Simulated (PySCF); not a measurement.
**C7H11O+: runs on many settings**

Which settings matter for C7H11O+ (`[O+]#CCC1CCCC1`), and how do bad ones show?

Computed with PySCF 2.14.0, with density-fitted response routines of our own, on a single molecule, in the gas phase or a continuum. Atoms are numbered from 0 throughout.

### Step 1. Starting geometry

19 atoms, charge 1, multiplicity 1; geometry from: GFN2-xTB, altered.

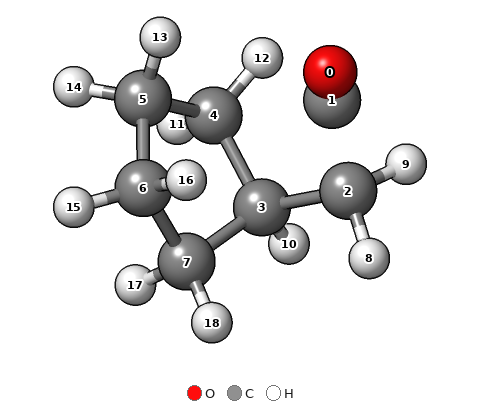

As it starts; oxygen red, carbon grey, hydrogen white, atoms numbered.

### Step 2. Excited states and response: OLYP/SBKJC-VDZ

Job settings and geometry (Å):

```
{"job": {"kind": "uv", "xc": "OLYP", "basis": "SBKJC-VDZ", "nstates": 12, "ntriplets": 5, "tda": false, "scf": {"max_cycle": 5}}, "charge": 1, "multiplicity": 1}
O      1.247494     2.429067     0.768856
C      1.334376     1.884676     0.660342
C      1.764201     0.052201     0.195510
C      0.587442    -0.822809    -0.393140
C     -0.265808    -0.017509    -1.372038
C     -1.324233     0.693168    -0.502759
C     -1.166624     0.113669     0.912617
C     -0.394913    -1.182227     0.709536
H      2.182267    -0.473343     1.064290
H      2.548866     0.125157    -0.571673
H      1.058334    -1.692888    -0.849778
H     -0.748826    -0.710395    -2.059871
H      0.319479     0.675628    -1.974402
H     -1.206156     1.775536    -0.512822
H     -2.320981     0.482567    -0.884896
H     -2.125400    -0.045985     1.399968
H     -0.591769     0.782819     1.562553
H     -1.063530    -1.955966     0.329752
H      0.069098    -1.559722     1.619005
```

Method: TDDFT OLYP/SBKJC-VDZ, vertical, gas phase, core orbitals frozen in the response.

The run is started by

```
> OMP_NUM_THREADS=1 python probes_run.py task.json out
```

One launch serves the whole session: the jobs run in the order shown.

The program printed:

```text
final grid: 148760 points
cycle   1  E = -57.0570396304  dE = -5.186e+00  |g| = 1.275e+00  |ddm| = 2.922e+01
cycle   2  E = -56.9633082629  dE =  9.373e-02  |g| = 1.341e+00  |ddm| = 6.232e+00
cycle   3  E = -57.5134745821  dE = -5.502e-01  |g| = 2.185e-01  |ddm| = 3.285e+00
cycle   4  E = -57.5268530017  dE = -1.338e-02  |g| = 4.975e-02  |ddm| = 5.338e-01
cycle   5  E = -57.5275202391  dE = -6.672e-04  |g| = 1.573e-02  |ddm| = 1.249e-01
SCF not converged, last energy = -57.5275202391
```

Wall time 5.7 s (1 thread of Intel Xeon Platinum 8488C, shared host); peak memory 0.46 GiB.

Diagnosis: The cap of 5 cycles ended the SCF at a gradient of 1.6e-02. Besides, a bond was squeezed in this input. The remedy is to raise the cap, and undo the other change. Numbers printed on the way are no properties of the molecule.

### Step 3. Nuclear shieldings: HCTH407/pcSseg-1

Same as in step 2 but for these lines:

```diff
@@ -1,4 +1,4 @@
-{"job": {"kind": "uv", "xc": "OLYP", "basis": "SBKJC-VDZ", "nstates": 12, "ntriplets": 5, "tda": false, "scf": {"max_cycle": 5}}, "charge": 1, "multiplicity": 1}
+{"job": {"kind": "nmr", "xc": "HCTH407", "basis": "pcSseg-1", "pop": false}, "charge": 1, "multiplicity": 1}
 O      1.247494     2.429067     0.768856
-C      1.334376     1.884676     0.660342
+C      1.421257     1.340285     0.551829
 C      1.764201     0.052201     0.195510
```

With the program's defaults for keys left out, this is: GIAO HCTH407/pcSseg-1 NMR shielding, non-relativistic, gas phase.

The program printed:

```text
coarse grid: 15512 points
cycle   1  E = -347.9820300156  dE =  1.216e+00  |g| = 8.560e-01  |ddm| = 3.951e+00
cycle   2  E = -347.0789966871  dE =  9.030e-01  |g| = 2.284e+00  |ddm| = 2.183e+00
cycle   3  E = -348.1091411531  dE = -1.030e+00  |g| = 4.282e-01  |ddm| = 1.461e+00
cycle   4  E = -348.1516560371  dE = -4.251e-02  |g| = 1.381e-01  |ddm| = 4.451e-01
cycle   5  E = -348.1556916212  dE = -4.036e-03  |g| = 3.593e-02  |ddm| = 1.305e-01
cycle   6  E = -348.1559616729  dE = -2.701e-04  |g| = 1.304e-02  |ddm| = 3.735e-02
cycle   7  E = -348.1560031143  dE = -4.144e-05  |g| = 2.433e-03  |ddm| = 1.195e-02
cycle   8  E = -348.1560041212  dE = -1.007e-06  |g| = 1.099e-03  |ddm| = 2.495e-03
final grid: 148760 points
cycle   9  E = -348.2189372892  dE = -1.725e-04  |g| = 1.206e-02  |ddm| = 6.185e-02
cycle  10  E = -348.2187609734  dE =  1.763e-04  |g| = 3.123e-02  |ddm| = 2.948e-02
cycle  11  E = -348.2189639633  dE = -2.030e-04  |g| = 6.235e-03  |ddm| = 2.052e-02
cycle  12  E = -348.2189719262  dE = -7.963e-06  |g| = 7.459e-04  |ddm| = 4.209e-03
cycle  13  E = -348.2189720439  dE = -1.177e-07  |g| = 3.213e-04  |ddm| = 9.913e-04
cycle  14  E = -348.2189720659  dE = -2.204e-08  |g| = 1.009e-04  |ddm| = 3.173e-04
cycle  15  E = -348.2189720683  dE = -2.376e-09  |g| = 2.208e-05  |ddm| = 9.682e-05
cycle  16  E = -348.2189720684  dE = -1.156e-10  |g| = 7.595e-06  |ddm| = 2.479e-05
converged SCF energy = -348.2189720684

GIAO shielding tensors (ppm)
atom      isotropic    diamagn.    paramagn.     s11        s22        s33       span
  0 O      -18.807     398.331    -417.137   -202.218   -163.185    308.983    511.201
  1 C       21.630     263.009    -241.379   -103.102    -90.285    258.278    361.380
  2 C      167.411     256.050     -88.639    147.485    172.180    182.568     35.083
  3 C      120.698     252.732    -132.034    106.972    118.926    136.194     29.223
  4 C      147.123     250.327    -103.204    122.594    147.772    171.002     48.409
  5 C      158.624     250.353     -91.729    130.395    171.097    174.380     43.985
  6 C      150.596     252.661    -102.064    127.952    151.704    172.134     44.183
  7 C      142.149     250.071    -107.922    119.973    144.317    162.157     42.183
  8 H       28.108      27.041       1.067     23.101     25.533     35.690     12.588
  9 H       27.527      26.143       1.384     23.120     25.221     34.239     11.119
 10 H       27.858      31.534      -3.676     23.666     25.840     34.068     10.402
 11 H       29.001      30.460      -1.459     23.612     26.692     36.699     13.087
 12 H       29.549      32.043      -2.495     25.858     27.602     35.186      9.328
 13 H       29.608      32.295      -2.688     26.016     26.760     36.048     10.032
 14 H       28.997      29.815      -0.818     23.578     26.733     36.680     13.102
 15 H       28.445      29.775      -1.330     23.965     25.724     35.646     11.681
 16 H       30.062      34.107      -4.045     26.755     27.886     35.545      8.790
 17 H       29.200      30.788      -1.588     24.659     26.213     36.727     12.068
 18 H       29.649      31.266      -1.617     25.467     26.971     36.510     11.043
```

Run time: 44 s. Hardware: 1 thread of Intel Xeon Platinum 8488C, shared host; peak memory 0.72 GiB.

The references, computed at this level on geometries of the same kind, shield at (ppm): ¹H TMS 31.67, ¹³C TMS 183.6, ¹⁷O H2O 334.2. Their shielding less the atom's gives the shift. The references are single molecules in the gas phase, so shifts against H2O, NH3, PH3, H3PO4 or CFCl3 are not on the usual liquid scales and can be off by tens of ppm. Atoms listed in one row are averaged.

```csv
atoms,environment,σ (ppm),δ (ppm)
C1,acylium carbon,21.6,162.0
C3,sp3 CH in a ring,120.7,62.9
"C4, C7",sp3 CH2 in a ring,144.6,39.0
"C5, C6",sp3 CH2 in a ring,154.6,29.0
C2,sp3 CH2,167.4,16.2
"H8, H9",hydrogen on an sp3 CH2,27.82,3.85
H10,hydrogen on an sp3 CH in a ring,27.86,3.81
"H14, H15",hydrogen on an sp3 CH2 in a ring,28.72,2.95
"H11, H17",hydrogen on an sp3 CH2 in a ring,29.10,2.57
"H12, H18",hydrogen on an sp3 CH2 in a ring,29.60,2.07
"H13, H16",hydrogen on an sp3 CH2 in a ring,29.84,1.84
O0,oxygen bonded to C,-18.8,353.0
```

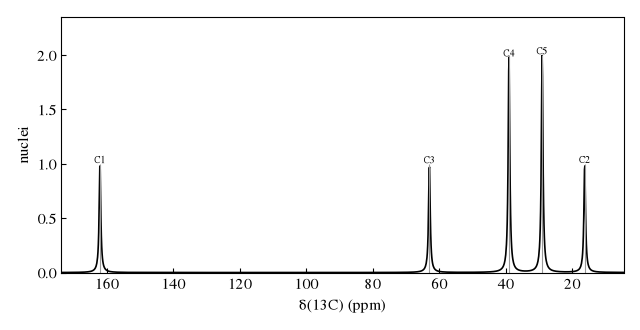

¹³C lines at the computed shifts, without couplings. Lines are broadened to a width of 0.58 ppm (Lorentzian).

Ring of atoms C3, C4, C5, C6, C7: NICS(0) -5.4, NICS(1) -4.0, NICS(1)zz -7.1 ppm (means of both faces). The ring holds saturated atoms, so no π current runs round it: these values come from its σ bonds, any local π bonds and neighbouring rings, and say nothing of aromaticity.

[end of part 1 of 2]
